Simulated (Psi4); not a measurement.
## SF$_{2}$: single-point calculation

- system: SF$_{2}$ (sulfur difluoride)
- method: PBE/cc-pVTZ, RKS (Psi4 1.11)

The geometry comes from this level: PBE0-D4/def2-TZVP.

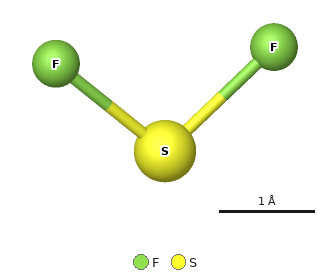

*The structure (ball-and-stick view, seen at a tilt).*

## Summary

| quantity | value |
| --- | --- |
| outcome | converged |
| total energy | −597.566446 hartree |
| basis functions | 94 |
| HOMO | −5.59 eV |
| LUMO | −2.60 eV |
| dipole moment | 0.88 D |
| hardware | 1 thread of Intel Xeon (Granite Rapids), 16 GiB of memory available, shared host |
| wall time | 6.3 s |
| peak memory | 0.94 GiB |

## The input (job.dat)
```
memory 1600 mb

molecule {
  F      0.83174406     2.10978473     0.69050593
  S     -1.13759623     0.23910705    -0.59573616
  F      0.30583328    -2.34887288    -0.09476977
  units bohr
  symmetry c1
}

set {
  basis                cc-pVTZ
  puream               true
  scf_type             pk
  dft_radial_points    99
  dft_spherical_points 590
}

E, wfn = energy("pbe", return_wfn=True)
```

Command:
```bash
psi4 -n 1 job.dat job.out
```

## Log
```
Psi4 1.11 release

   => Loading Basis Set <=

    Name: CC-PVTZ
    Role: ORBITAL
    Keyword: BASIS

         ---------------------------------------------------------
                                   SCF
                              RKS Reference
                        1 Threads,   1525 MiB Core
         ---------------------------------------------------------

  ==> Geometry <==

    Molecular point group: c1
    Full point group: Cs

    Geometry (in Bohr), charge = 0, multiplicity = 1:

       Center              X                  Y                   Z               Mass
    ------------   -----------------  -----------------  -----------------  -----------------
         F            1.299174766066     2.075317244850     0.000000000000    18.998403162730
         S           -1.045859286469     0.195697558105     0.000000000000    31.972071174400
         F            0.460883027159    -2.404653147599    -0.000000000000    18.998403162730

  Running in c1 symmetry.

  Rotational constants: A =      0.90318  B =      0.30508  C =      0.22805 [cm^-1]
  Rotational constants: A =  27076.60458  B =   9146.00372  C =   6836.68951 [MHz]
  Nuclear repulsion =  113.601141045020285

  Charge       = 0
  Multiplicity = 1
  Electrons    = 34
  Nalpha       = 17
  Nbeta        = 17

  ==> Algorithm <==

  SCF Algorithm Type is PK.
  DIIS enabled.
  MOM disabled.
  Fractional occupation disabled.
  Guess Type is SAD.
  Energy threshold   = 1.00e-06
  Density threshold  = 1.00e-06
  Integral threshold = 1.00e-12

  ==> Primary Basis <==

  Basis Set: CC-PVTZ
    Blend: CC-PVTZ
    Number of shells: 32
    Number of basis functions: 94
    Number of Cartesian functions: 109
    Spherical Harmonics?: true
    Max angular momentum: 3

  ==> DFT Potential <==

   => LibXC <=

    Version 7.1.2

   => Composite Functional: PBE <=

    PBE GGA Exchange-Correlation Functional

    Deriv               =              1
    GGA                 =           TRUE
    Meta                =          FALSE

    Exchange Hybrid     =          FALSE
    MP2 Hybrid          =          FALSE

   => Exchange Functionals <=

    1.0000     XC_GGA_X_PBE

   => Correlation Functionals <=

    1.0000     XC_GGA_C_PBE

   => LibXC Density Thresholds  <==

    XC_GGA_C_PBE:  1.00E-12
    XC_GGA_X_PBE:  1.00E-15

   => Molecular Quadrature <=

    Radial Scheme          =       TREUTLER
    Pruning Scheme         =           NONE
    Nuclear Scheme         =       TREUTLER

    Blocking Scheme        =         OCTREE
    BS radius alpha        =              1
    Pruning alpha          =              1
    Radial Points          =             99
    Spherical Points       =            590
    Total Points           =         167474
    Total Blocks           =           1309
    Max Points             =            256
    Max Functions          =             94
    Weights Tolerance      =       1.00E-15

  ==> Integral Setup <==

  Using in-core PK algorithm.
   Calculation information:
      Number of atoms:                   3
      Number of AO shells:              32
      Number of primitives:            112
      Number of atomic orbitals:       109
      Number of basis functions:        94

      Integral cutoff                 1.00e-12
      Number of threads:                 1

  Performing in-core PK
  Using 19940690 doubles for integral storage.
  We computed 136181 shell quartets total.
  Whereas there are 139656 unique shell quartets.

  ==> DiskJK: Disk-Based J/K Matrices <==

    J tasked:                  Yes
    K tasked:                   No
    wK tasked:                  No
    Memory [MiB]:              762
    Schwarz Cutoff:          1E-12

  Cached 100.0% of DFT collocation blocks in 0.373 [GiB].

  Minimum eigenvalue in the overlap matrix is 8.1128232457E-03.
  Reciprocal condition number of the overlap matrix is 2.1835548586E-03.
    Using symmetric orthogonalization.

  ==> Pre-Iterations <==

  SCF Guess: Superposition of Atomic Densities via on-the-fly atomic UHF (no occupation information).

   -------------------------
    Irrep   Nso     Nmo
   -------------------------
     A         94      94
   -------------------------
    Total      94      94
   -------------------------

  ==> Iterations <==

                        Total Energy        Delta E     RMS |[F,P]|

   @RKS iter SAD:  -597.45754921721527   -5.97458e+02   0.00000e+00
   @RKS iter   1:  -597.51693053707902   -5.93813e-02   4.61313e-03 DIIS/ADIIS
   @RKS iter   2:  -597.39501181298272    1.21919e-01   8.19095e-03 DIIS/ADIIS
   @RKS iter   3:  -597.55977449488103   -1.64763e-01   1.34821e-03 DIIS/ADIIS
   @RKS iter   4:  -597.56631238458726   -6.53789e-03   1.86125e-04 DIIS/ADIIS
   @RKS iter   5:  -597.56644331376253   -1.30929e-04   2.73704e-05 DIIS
   @RKS iter   6:  -597.56644539722834   -2.08347e-06   5.33343e-06 DIIS
   @RKS iter   7:  -597.56644553097954   -1.33751e-07   1.51253e-06 DIIS
   @RKS iter   8:  -597.56644554029970   -9.32016e-09   1.92451e-07 DIIS
  Energy and wave function converged.

  ==> Post-Iterations <==

   Electrons on quadrature grid:
      Ntotal   =   34.0000006987 ; deviation = 6.987e-07

    Orbital Energies [Eh]
    ---------------------

    Doubly Occupied:

       1A    -88.206643     2A    -24.302922     3A    -24.302915
       4A     -7.793550     5A     -5.822226     6A     -5.817255
       7A     -5.799877     8A     -1.168678     9A     -1.128002
      10A     -0.671229    11A     -0.515074    12A     -0.467371
      13A     -0.444987    14A     -0.395991    15A     -0.388404
      16A     -0.381226    17A     -0.205308

    Virtual:

      18A     -0.095407    19A     -0.056700    20A      0.240556
      21A      0.240963    22A      0.249683    23A      0.259857
      24A      0.328100    25A      0.331969    26A      0.359453
      27A      0.395800    28A      0.489861    29A      0.659341
      30A      0.726839    31A      0.731309    32A      0.741514
      33A      0.775458    34A      0.838070    35A      1.241760
      36A      1.317546    37A      1.347828    38A      1.362845
      39A      1.397556    40A      1.398302    41A      1.426809
      42A      1.501242    43A      1.523447    44A      1.529126
      45A      1.531472    46A      1.616915    47A      1.700709
      48A      1.716215    49A      1.783211    50A      1.867182
      51A      1.934535    52A      1.951289    53A      2.047166
      54A      2.160941    55A      2.328881    56A      2.430805
      57A      2.477489    58A      2.483369    59A      2.527805
      60A      2.633548    61A      2.858756    62A      3.760429
      63A      4.398276    64A      4.419808    65A      4.425777
      66A      4.479744    67A      5.076024    68A      5.254356
      69A      6.662698    70A      6.666372    71A      6.679338
      72A      6.689814    73A      6.690483    74A      6.691221
      75A      6.691379    76A      6.720426    77A      6.749711
      78A      6.753063    79A      6.768202    80A      6.785489
      81A      6.848396    82A      6.852101    83A      8.055343
      84A      8.081440    85A      8.088627    86A      8.093062
      87A      8.281978    88A      8.350117    89A      8.355511
      90A      8.460425    91A      8.530927    92A      8.642713
      93A     10.369115    94A     10.594859

    Final Occupation by Irrep:
              A
    DOCC [    17 ]
    NA   [    17 ]
    NB   [    17 ]

  @RKS Final Energy:  -597.56644554029970

   => Energetics <=

    Nuclear Repulsion Energy =            113.6011410450202845
    One-Electron Energy =               -1053.9033256156785683
    Two-Electron Energy =                 388.9553235796755644
    DFT Exchange-Correlation Energy =     -46.2195845493170197
    Empirical Dispersion Energy =           0.0000000000000000
    VV10 Nonlocal Energy =                  0.0000000000000000
    Total Energy =                       -597.5664455402996964

Computation Completed

Properties will be evaluated at   0.000000,   0.000000,   0.000000 [a0]

Properties computed using the SCF density matrix

 Multipole Moments:

 ------------------------------------------------------------------------------------
     Multipole            Electronic (a.u.)      Nuclear  (a.u.)        Total (a.u.)
 ------------------------------------------------------------------------------------

 L = 1.  Multiply by 2.5417464519 to convert [e a0] to [Debye]
 Dipole X            :          0.5525732           -0.8932284           -0.3406553
 Dipole Y            :         -0.1034330            0.1671378            0.0637048
 Dipole Z            :          0.0000000            0.0000000            0.0000000
 Magnitude           :                                                    0.3465607

 ------------------------------------------------------------------------------------

	total time  =          5 seconds =       0.08 minutes

    Psi4 run time: 0:00:05.38
```

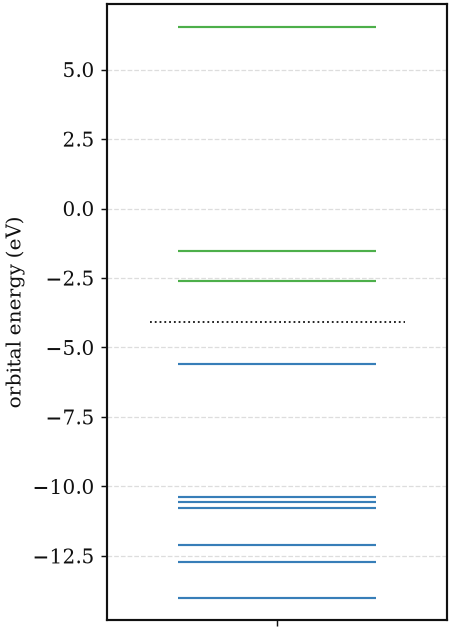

*Orbital energies near the frontier; the dotted line parts filled from empty levels, and levels within 0.02 eV of each other stand side by side.*

Highest filled −5.59 eV, lowest empty −2.60 eV, 2.99 eV apart.
